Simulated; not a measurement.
## Molecular dynamics of WH7OF (part 1 of 3)

- system: WH7OF
- method: RHF/def2-SVP

It belongs to a series of runs on one base structure; here: dynamics from the highest image of the converged band. Figures and captions count atoms from 1; the log counts them from 0 in places.

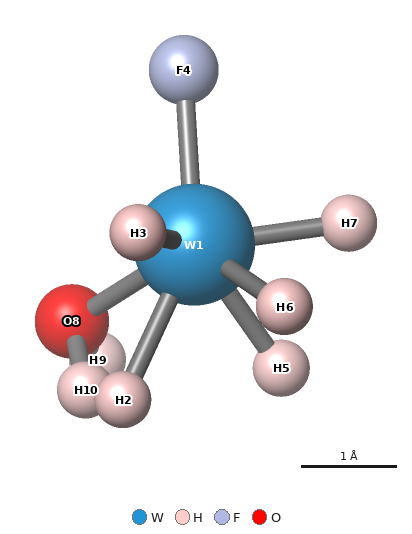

Fig. 1: The starting structure (ball-and-stick view, seen at a tilt; atoms are numbered from 1 in the order of the input). Sticks mark near contacts. Bond lengths as drawn: F–W 1.90 Å, H–O 0.95 to 1.23 Å, H–W 1.65 to 1.87 Å and O–W 2.07 Å.

**Input**
```yaml
crystal:
  periodic: [false, false, false]
  atoms:
    - { symbol: W, position_ang: [0.391646, 0.316161, -0.124219] }
    - { symbol: H, position_ang: [0.884032, -0.67689, 1.378758] }
    - { symbol: H, position_ang: [1.05923, -1.140898, -0.61325] }
    - { symbol: F, position_ang: [0.783629, 1.326551, -1.688558] }
    - { symbol: H, position_ang: [-0.748126, 0.424836, 1.096454] }
    - { symbol: H, position_ang: [-0.602001, -1.016095, -0.036112] }
    - { symbol: H, position_ang: [-1.18098, 0.563846, -0.561289] }
    - { symbol: O, position_ang: [1.467235, 1.401309, 1.277462] }
    - { symbol: H, position_ang: [1.103326, 2.058668, 1.855064] }
    - { symbol: H, position_ang: [1.248507, 0.248712, 1.634091] }
basis:
  gaussian: { orbitals: def2-SVP }
hamiltonian:
  xc: hf
md:
  timestep: 0.5
  n_steps: 200
  ensemble: nve
  temperature: 100.0
  initial_velocities: maxwell_boltzmann
  seed: 2618
```

Run on 1 thread of Arm Neoverse V1, 24 GiB of memory available, shared host.

Run as:
```bash
dft run input.yaml --threads 1 --pin off --max-ram 2048MiB --backend cpu --events-out ev --progress --plain --runs-dir out
```

**What the program printed**
```
Engine: dft, aarch64-unknown-linux-gnu
Functional definition: HF
  exchange = exact_x
  correlation = 0
1021 factors; integrals over basis functions are off by at most 5.0e-4 eV
mean field evaluation 1: about -6649.2114 eV, gradient 4.1e1 eV
mean field evaluation 2: about -6649.3983 eV, gradient 4.2e1 eV
mean field evaluation 4: about -6652.7965 eV, gradient 3.9e0 eV
mean field evaluation 8: about -6652.8576 eV, gradient 1.8e-1 eV
mean field -6652.85782693 eV, -244.4880156708 hartree, gradient 5.1e-5 eV, S^2 0.000000; 0 other end points of the search recorded, 0 dependent functions left out
the calculation of the forces begins
reference -6652.85782693 eV, -244.4880156708 hartree; 19, 19 occupied and 76, 76 virtual orbitals, 1021 factors
md step     0: t =     0.00 fs  T =   100.0 K  F+E_penalty+E_count = -6652.85782693 eV  E_kin = 0.103408 eV  conserved = -6652.75441893 eV  (39 SCF iters)
these checks for a lower state are left out or cut short: starts, cluster_reference, orbital_swaps, neighbouring_geometries, increment
1021 factors; integrals over basis functions are off by at most 5.2e-4 eV
mean field evaluation 16: about -6652.8555 eV, gradient 1.2e-3 eV
mean field -6652.85547438 eV, -244.4879292161 hartree, gradient 7.7e-6 eV, S^2 0.000000; 0 other end points of the search recorded, 0 dependent functions left out
the calculation of the forces begins
reference -6652.85547438 eV, -244.4879292161 hartree; 19, 19 occupied and 76, 76 virtual orbitals, 1021 factors
md step     1: t =     0.50 fs  T =    97.8 K  F+E_penalty+E_count = -6652.85547438 eV  E_kin = 0.101088 eV  conserved = -6652.75438602 eV  (44 SCF iters)
[... from here on the SCF iterations and repeated set-up lines of each step are left out, up to the last step ...]
md step     2: t =     1.00 fs  T =    91.5 K  F+E_penalty+E_count = -6652.84895663 eV  E_kin = 0.094661 eV  conserved = -6652.75429530 eV  (44 SCF iters)
md step     3: t =     1.50 fs  T =    82.7 K  F+E_penalty+E_count = -6652.83969355 eV  E_kin = 0.085513 eV  conserved = -6652.75418103 eV  (44 SCF iters)
md step     4: t =     2.00 fs  T =    72.9 K  F+E_penalty+E_count = -6652.82947217 eV  E_kin = 0.075389 eV  conserved = -6652.75408350 eV  (45 SCF iters)
md step     5: t =     2.50 fs  T =    63.6 K  F+E_penalty+E_count = -6652.81982640 eV  E_kin = 0.065799 eV  conserved = -6652.75402700 eV  (44 SCF iters)
md step     6: t =     3.00 fs  T =    55.8 K  F+E_penalty+E_count = -6652.81166230 eV  E_kin = 0.057653 eV  conserved = -6652.75400913 eV  (44 SCF iters)
md step     7: t =     3.50 fs  T =    49.6 K  F+E_penalty+E_count = -6652.80528565 eV  E_kin = 0.051276 eV  conserved = -6652.75400997 eV  (45 SCF iters)
md step     8: t =     4.00 fs  T =    45.1 K  F+E_penalty+E_count = -6652.80069846 eV  E_kin = 0.046688 eV  conserved = -6652.75401094 eV  (45 SCF iters)
md step     9: t =     4.50 fs  T =    42.4 K  F+E_penalty+E_count = -6652.79788385 eV  E_kin = 0.043876 eV  conserved = -6652.75400743 eV  (44 SCF iters)
md step    10: t =     5.00 fs  T =    41.5 K  F+E_penalty+E_count = -6652.79688293 eV  E_kin = 0.042875 eV  conserved = -6652.75400837 eV  (44 SCF iters)
md step    11: t =     5.50 fs  T =    42.2 K  F+E_penalty+E_count = -6652.79766202 eV  E_kin = 0.043635 eV  conserved = -6652.75402707 eV  (44 SCF iters)
md step    12: t =     6.00 fs  T =    44.3 K  F+E_penalty+E_count = -6652.79990754 eV  E_kin = 0.045836 eV  conserved = -6652.75407106 eV  (44 SCF iters)
md step    13: t =     6.50 fs  T =    47.2 K  F+E_penalty+E_count = -6652.80290852 eV  E_kin = 0.048773 eV  conserved = -6652.75413593 eV  (44 SCF iters)
md step    14: t =     7.00 fs  T =    49.7 K  F+E_penalty+E_count = -6652.80562827 eV  E_kin = 0.051424 eV  conserved = -6652.75420453 eV  (44 SCF iters)
md step    15: t =     7.50 fs  T =    51.0 K  F+E_penalty+E_count = -6652.80697784 eV  E_kin = 0.052726 eV  conserved = -6652.75425161 eV  (44 SCF iters)
md step    16: t =     8.00 fs  T =    50.2 K  F+E_penalty+E_count = -6652.80621428 eV  E_kin = 0.051960 eV  conserved = -6652.75425429 eV  (44 SCF iters)
md step    17: t =     8.50 fs  T =    47.5 K  F+E_penalty+E_count = -6652.80330147 eV  E_kin = 0.049098 eV  conserved = -6652.75420303 eV  (41 SCF iters)
md step    18: t =     9.00 fs  T =    43.5 K  F+E_penalty+E_count = -6652.79904610 eV  E_kin = 0.044935 eV  conserved = -6652.75411116 eV  (44 SCF iters)
md step    19: t =     9.50 fs  T =    39.5 K  F+E_penalty+E_count = -6652.79488271 eV  E_kin = 0.040871 eV  conserved = -6652.75401163 eV  (44 SCF iters)
md step    20: t =    10.00 fs  T =    37.2 K  F+E_penalty+E_count = -6652.79237172 eV  E_kin = 0.038434 eV  conserved = -6652.75393818 eV  (43 SCF iters)
md step    21: t =    10.50 fs  T =    37.5 K  F+E_penalty+E_count = -6652.79268300 eV  E_kin = 0.038778 eV  conserved = -6652.75390461 eV  (44 SCF iters)
md step    22: t =    11.00 fs  T =    41.1 K  F+E_penalty+E_count = -6652.79637785 eV  E_kin = 0.042480 eV  conserved = -6652.75389821 eV  (44 SCF iters)
md step    23: t =    11.50 fs  T =    48.1 K  F+E_penalty+E_count = -6652.80360175 eV  E_kin = 0.049711 eV  conserved = -6652.75389084 eV  (44 SCF iters)
md step    24: t =    12.00 fs  T =    58.7 K  F+E_penalty+E_count = -6652.81451438 eV  E_kin = 0.060654 eV  conserved = -6652.75386051 eV  (44 SCF iters)
md step    25: t =    12.50 fs  T =    73.3 K  F+E_penalty+E_count = -6652.82963535 eV  E_kin = 0.075829 eV  conserved = -6652.75380609 eV  (45 SCF iters)
md step    26: t =    13.00 fs  T =    93.0 K  F+E_penalty+E_count = -6652.84987950 eV  E_kin = 0.096131 eV  conserved = -6652.75374858 eV  (44 SCF iters)
md step    27: t =    13.50 fs  T =   118.5 K  F+E_penalty+E_count = -6652.87625662 eV  E_kin = 0.122533 eV  conserved = -6652.75372365 eV  (44 SCF iters)
md step    28: t =    14.00 fs  T =   150.5 K  F+E_penalty+E_count = -6652.90935067 eV  E_kin = 0.155577 eV  conserved = -6652.75377327 eV  (44 SCF iters)
md step    29: t =    14.50 fs  T =   188.4 K  F+E_penalty+E_count = -6652.94871923 eV  E_kin = 0.194781 eV  conserved = -6652.75393850 eV  (44 SCF iters)
md step    30: t =    15.00 fs  T =   230.3 K  F+E_penalty+E_count = -6652.99234495 eV  E_kin = 0.238099 eV  conserved = -6652.75424548 eV  (44 SCF iters)
md step    31: t =    15.50 fs  T =   272.4 K  F+E_penalty+E_count = -6653.03636267 eV  E_kin = 0.281691 eV  conserved = -6652.75467149 eV  (42 SCF iters)
md step    32: t =    16.00 fs  T =   309.9 K  F+E_penalty+E_count = -6653.07554906 eV  E_kin = 0.320458 eV  conserved = -6652.75509067 eV  (42 SCF iters)
md step    33: t =    16.50 fs  T =   338.5 K  F+E_penalty+E_count = -6653.10528670 eV  E_kin = 0.350039 eV  conserved = -6652.75524770 eV  (42 SCF iters)
md step    34: t =    17.00 fs  T =   358.1 K  F+E_penalty+E_count = -6653.12517336 eV  E_kin = 0.370291 eV  conserved = -6652.75488192 eV  (45 SCF iters)
md step    35: t =    17.50 fs  T =   375.4 K  F+E_penalty+E_count = -6653.14227929 eV  E_kin = 0.388223 eV  conserved = -6652.75405652 eV  (44 SCF iters)
md step    36: t =    18.00 fs  T =   402.4 K  F+E_penalty+E_count = -6653.16950808 eV  E_kin = 0.416126 eV  conserved = -6652.75338207 eV  (42 SCF iters)
md step    37: t =    18.50 fs  T =   447.7 K  F+E_penalty+E_count = -6653.21657590 eV  E_kin = 0.462981 eV  conserved = -6652.75359482 eV  (46 SCF iters)
md step    38: t =    19.00 fs  T =   507.9 K  F+E_penalty+E_count = -6653.27994911 eV  E_kin = 0.525230 eV  conserved = -6652.75471870 eV  (45 SCF iters)
md step    39: t =    19.50 fs  T =   567.6 K  F+E_penalty+E_count = -6653.34292666 eV  E_kin = 0.586968 eV  conserved = -6652.75595870 eV  (45 SCF iters)
md step    40: t =    20.00 fs  T =   609.8 K  F+E_penalty+E_count = -6653.38707609 eV  E_kin = 0.630557 eV  conserved = -6652.75651957 eV  (45 SCF iters)
md step    41: t =    20.50 fs  T =   626.3 K  F+E_penalty+E_count = -6653.40391226 eV  E_kin = 0.647686 eV  conserved = -6652.75622580 eV  (44 SCF iters)
md step    42: t =    21.00 fs  T =   621.3 K  F+E_penalty+E_count = -6653.39790264 eV  E_kin = 0.642500 eV  conserved = -6652.75540278 eV  (44 SCF iters)
md step    43: t =    21.50 fs  T =   606.7 K  F+E_penalty+E_count = -6653.38190411 eV  E_kin = 0.627418 eV  conserved = -6652.75448637 eV  (44 SCF iters)
md step    44: t =    22.00 fs  T =   596.4 K  F+E_penalty+E_count = -6653.37050496 eV  E_kin = 0.616708 eV  conserved = -6652.75379675 eV  (45 SCF iters)
md step    45: t =    22.50 fs  T =   600.9 K  F+E_penalty+E_count = -6653.37483765 eV  E_kin = 0.621331 eV  conserved = -6652.75350677 eV  (44 SCF iters)
md step    46: t =    23.00 fs  T =   624.7 K  F+E_penalty+E_count = -6653.39962774 eV  E_kin = 0.645947 eV  conserved = -6652.75368105 eV  (46 SCF iters)
md step    47: t =    23.50 fs  T =   665.1 K  F+E_penalty+E_count = -6653.44205947 eV  E_kin = 0.687761 eV  conserved = -6652.75429826 eV  (45 SCF iters)
md step    48: t =    24.00 fs  T =   712.7 K  F+E_penalty+E_count = -6653.49219792 eV  E_kin = 0.736978 eV  conserved = -6652.75521985 eV  (44 SCF iters)
md step    49: t =    24.50 fs  T =   753.6 K  F+E_penalty+E_count = -6653.53543519 eV  E_kin = 0.779320 eV  conserved = -6652.75611555 eV  (45 SCF iters)
md step    50: t =    25.00 fs  T =   775.1 K  F+E_penalty+E_count = -6653.55791933 eV  E_kin = 0.801471 eV  conserved = -6652.75644808 eV  (44 SCF iters)
md step    51: t =    25.50 fs  T =   772.7 K  F+E_penalty+E_count = -6653.55478307 eV  E_kin = 0.799047 eV  conserved = -6652.75573560 eV  (45 SCF iters)
md step    52: t =    26.00 fs  T =   756.8 K  F+E_penalty+E_count = -6653.53680104 eV  E_kin = 0.782623 eV  conserved = -6652.75417766 eV  (45 SCF iters)
md step    53: t =    26.50 fs  T =   748.2 K  F+E_penalty+E_count = -6653.52664456 eV  E_kin = 0.773676 eV  conserved = -6652.75296870 eV  (46 SCF iters)
md step    54: t =    27.00 fs  T =   762.2 K  F+E_penalty+E_count = -6653.54149281 eV  E_kin = 0.788199 eV  conserved = -6652.75329369 eV  (46 SCF iters)
md step    55: t =    27.50 fs  T =   794.6 K  F+E_penalty+E_count = -6653.57660046 eV  E_kin = 0.821723 eV  conserved = -6652.75487715 eV  (46 SCF iters)
md step    56: t =    28.00 fs  T =   824.7 K  F+E_penalty+E_count = -6653.60912650 eV  E_kin = 0.852814 eV  conserved = -6652.75631262 eV  (45 SCF iters)
md step    57: t =    28.50 fs  T =   832.9 K  F+E_penalty+E_count = -6653.61789770 eV  E_kin = 0.861247 eV  conserved = -6652.75665024 eV  (45 SCF iters)
md step    58: t =    29.00 fs  T =   813.9 K  F+E_penalty+E_count = -6653.59762326 eV  E_kin = 0.841632 eV  conserved = -6652.75599096 eV  (45 SCF iters)
md step    59: t =    29.50 fs  T =   776.8 K  F+E_penalty+E_count = -6653.55824787 eV  E_kin = 0.803316 eV  conserved = -6652.75493141 eV  (46 SCF iters)
md step    60: t =    30.00 fs  T =   737.2 K  F+E_penalty+E_count = -6653.51631938 eV  E_kin = 0.762328 eV  conserved = -6652.75399157 eV  (46 SCF iters)
md step    61: t =    30.50 fs  T =   709.2 K  F+E_penalty+E_count = -6653.48680654 eV  E_kin = 0.733354 eV  conserved = -6652.75345288 eV  (47 SCF iters)
md step    62: t =    31.00 fs  T =   701.0 K  F+E_penalty+E_count = -6653.47833110 eV  E_kin = 0.724911 eV  conserved = -6652.75342041 eV  (46 SCF iters)
md step    63: t =    31.50 fs  T =   713.1 K  F+E_penalty+E_count = -6653.49125894 eV  E_kin = 0.737361 eV  conserved = -6652.75389816 eV  (44 SCF iters)
md step    64: t =    32.00 fs  T =   737.7 K  F+E_penalty+E_count = -6653.51766764 eV  E_kin = 0.762881 eV  conserved = -6652.75478711 eV  (46 SCF iters)
md step    65: t =    32.50 fs  T =   761.5 K  F+E_penalty+E_count = -6653.54322120 eV  E_kin = 0.787417 eV  conserved = -6652.75580459 eV  (46 SCF iters)
md step    66: t =    33.00 fs  T =   769.4 K  F+E_penalty+E_count = -6653.55203101 eV  E_kin = 0.795619 eV  conserved = -6652.75641185 eV  (47 SCF iters)
md step    67: t =    33.50 fs  T =   753.5 K  F+E_penalty+E_count = -6653.53516831 eV  E_kin = 0.779183 eV  conserved = -6652.75598525 eV  (47 SCF iters)
md step    68: t =    34.00 fs  T =   720.6 K  F+E_penalty+E_count = -6653.49962996 eV  E_kin = 0.745181 eV  conserved = -6652.75444905 eV  (47 SCF iters)
md step    69: t =    34.50 fs  T =   692.0 K  F+E_penalty+E_count = -6653.46842162 eV  E_kin = 0.715545 eV  conserved = -6652.75287622 eV  (46 SCF iters)
md step    70: t =    35.00 fs  T =   688.2 K  F+E_penalty+E_count = -6653.46439718 eV  E_kin = 0.711631 eV  conserved = -6652.75276651 eV  (48 SCF iters)
md step    71: t =    35.50 fs  T =   710.6 K  F+E_penalty+E_count = -6653.48910669 eV  E_kin = 0.734835 eV  conserved = -6652.75427183 eV  (47 SCF iters)
md step    72: t =    36.00 fs  T =   739.5 K  F+E_penalty+E_count = -6653.52065087 eV  E_kin = 0.764664 eV  conserved = -6652.75598701 eV  (46 SCF iters)
md step    73: t =    36.50 fs  T =   751.1 K  F+E_penalty+E_count = -6653.53332921 eV  E_kin = 0.776673 eV  conserved = -6652.75665654 eV  (47 SCF iters)
md step    74: t =    37.00 fs  T =   735.0 K  F+E_penalty+E_count = -6653.51625175 eV  E_kin = 0.760075 eV  conserved = -6652.75617651 eV  (47 SCF iters)
md step    75: t =    37.50 fs  T =   697.1 K  F+E_penalty+E_count = -6653.47598432 eV  E_kin = 0.720852 eV  conserved = -6652.75513184 eV  (45 SCF iters)
md step    76: t =    38.00 fs  T =   652.1 K  F+E_penalty+E_count = -6653.42838645 eV  E_kin = 0.674277 eV  conserved = -6652.75410923 eV  (46 SCF iters)
md step    77: t =    38.50 fs  T =   615.1 K  F+E_penalty+E_count = -6653.38951917 eV  E_kin = 0.636066 eV  conserved = -6652.75345352 eV  (47 SCF iters)
md step    78: t =    39.00 fs  T =   596.2 K  F+E_penalty+E_count = -6653.36987277 eV  E_kin = 0.616561 eV  conserved = -6652.75331212 eV  (48 SCF iters)
md step    79: t =    39.50 fs  T =   597.6 K  F+E_penalty+E_count = -6653.37173329 eV  E_kin = 0.618016 eV  conserved = -6652.75371698 eV  (46 SCF iters)
md step    80: t =    40.00 fs  T =   613.2 K  F+E_penalty+E_count = -6653.38865546 eV  E_kin = 0.634063 eV  conserved = -6652.75459264 eV  (46 SCF iters)
md step    81: t =    40.50 fs  T =   629.8 K  F+E_penalty+E_count = -6653.40694918 eV  E_kin = 0.651269 eV  conserved = -6652.75568033 eV  (47 SCF iters)
md step    82: t =    41.00 fs  T =   632.2 K  F+E_penalty+E_count = -6653.41021240 eV  E_kin = 0.653762 eV  conserved = -6652.75645089 eV  (47 SCF iters)
md step    83: t =    41.50 fs  T =   610.8 K  F+E_penalty+E_count = -6653.38781954 eV  E_kin = 0.631597 eV  conserved = -6652.75622264 eV  (47 SCF iters)
md step    84: t =    42.00 fs  T =   570.7 K  F+E_penalty+E_count = -6653.34488175 eV  E_kin = 0.590134 eV  conserved = -6652.75474809 eV  (47 SCF iters)
md step    85: t =    42.50 fs  T =   533.6 K  F+E_penalty+E_count = -6653.30470854 eV  E_kin = 0.551764 eV  conserved = -6652.75294438 eV  (48 SCF iters)
md step    86: t =    43.00 fs  T =   524.0 K  F+E_penalty+E_count = -6653.29433011 eV  E_kin = 0.541870 eV  conserved = -6652.75245977 eV  (48 SCF iters)
md step    87: t =    43.50 fs  T =   548.3 K  F+E_penalty+E_count = -6653.32078741 eV  E_kin = 0.566962 eV  conserved = -6652.75382533 eV  (49 SCF iters)
md step    88: t =    44.00 fs  T =   587.9 K  F+E_penalty+E_count = -6653.36373911 eV  E_kin = 0.607985 eV  conserved = -6652.75575413 eV  (47 SCF iters)
md step    89: t =    44.50 fs  T =   615.9 K  F+E_penalty+E_count = -6653.39365536 eV  E_kin = 0.636905 eV  conserved = -6652.75675038 eV  (47 SCF iters)
md step    90: t =    45.00 fs  T =   616.5 K  F+E_penalty+E_count = -6653.39399226 eV  E_kin = 0.637521 eV  conserved = -6652.75647143 eV  (47 SCF iters)
md step    91: t =    45.50 fs  T =   591.9 K  F+E_penalty+E_count = -6653.36754252 eV  E_kin = 0.612092 eV  conserved = -6652.75545079 eV  (47 SCF iters)
md step    92: t =    46.00 fs  T =   556.0 K  F+E_penalty+E_count = -6653.32928302 eV  E_kin = 0.574952 eV  conserved = -6652.75433088 eV  (46 SCF iters)
md step    93: t =    46.50 fs  T =   525.1 K  F+E_penalty+E_count = -6653.29652923 eV  E_kin = 0.543011 eV  conserved = -6652.75351857 eV  (47 SCF iters)
md step    94: t =    47.00 fs  T =   511.5 K  F+E_penalty+E_count = -6653.28215426 eV  E_kin = 0.528954 eV  conserved = -6652.75319977 eV  (47 SCF iters)
md step    95: t =    47.50 fs  T =   520.1 K  F+E_penalty+E_count = -6653.29123802 eV  E_kin = 0.537805 eV  conserved = -6652.75343331 eV  (43 SCF iters)
md step    96: t =    48.00 fs  T =   547.2 K  F+E_penalty+E_count = -6653.31998303 eV  E_kin = 0.565802 eV  conserved = -6652.75418150 eV  (48 SCF iters)
md step    97: t =    48.50 fs  T =   581.4 K  F+E_penalty+E_count = -6653.35647782 eV  E_kin = 0.601227 eV  conserved = -6652.75525120 eV  (47 SCF iters)
md step    98: t =    49.00 fs  T =   607.2 K  F+E_penalty+E_count = -6653.38411908 eV  E_kin = 0.627923 eV  conserved = -6652.75619558 eV  (48 SCF iters)
md step    99: t =    49.50 fs  T =   611.7 K  F+E_penalty+E_count = -6653.38888416 eV  E_kin = 0.632536 eV  conserved = -6652.75634814 eV  (49 SCF iters)
md step   100: t =    50.00 fs  T =   593.8 K  F+E_penalty+E_count = -6653.36931740 eV  E_kin = 0.614046 eV  conserved = -6652.75527139 eV  (48 SCF iters)
md step   101: t =    50.50 fs  T =   569.2 K  F+E_penalty+E_count = -6653.34215045 eV  E_kin = 0.588631 eV  conserved = -6652.75351904 eV  (48 SCF iters)
md step   102: t =    51.00 fs  T =   561.5 K  F+E_penalty+E_count = -6653.33324311 eV  E_kin = 0.580630 eV  conserved = -6652.75261315 eV  (49 SCF iters)
md step   103: t =    51.50 fs  T =   582.3 K  F+E_penalty+E_count = -6653.35567080 eV  E_kin = 0.602196 eV  conserved = -6652.75347468 eV  (49 SCF iters)
md step   104: t =    52.00 fs  T =   620.5 K  F+E_penalty+E_count = -6653.39691220 eV  E_kin = 0.641663 eV  conserved = -6652.75524927 eV  (49 SCF iters)
md step   105: t =    52.50 fs  T =   652.0 K  F+E_penalty+E_count = -6653.43068310 eV  E_kin = 0.674253 eV  conserved = -6652.75643045 eV  (48 SCF iters)
md step   106: t =    53.00 fs  T =   659.7 K  F+E_penalty+E_count = -6653.43862100 eV  E_kin = 0.682199 eV  conserved = -6652.75642192 eV  (48 SCF iters)
md step   107: t =    53.50 fs  T =   642.5 K  F+E_penalty+E_count = -6653.41999355 eV  E_kin = 0.664404 eV  conserved = -6652.75558961 eV  (48 SCF iters)
```

The run behind this (10 atoms in its input) took 6.7 min on one thread of Arm Neoverse V1. The machine was shared, and the program was a development build.
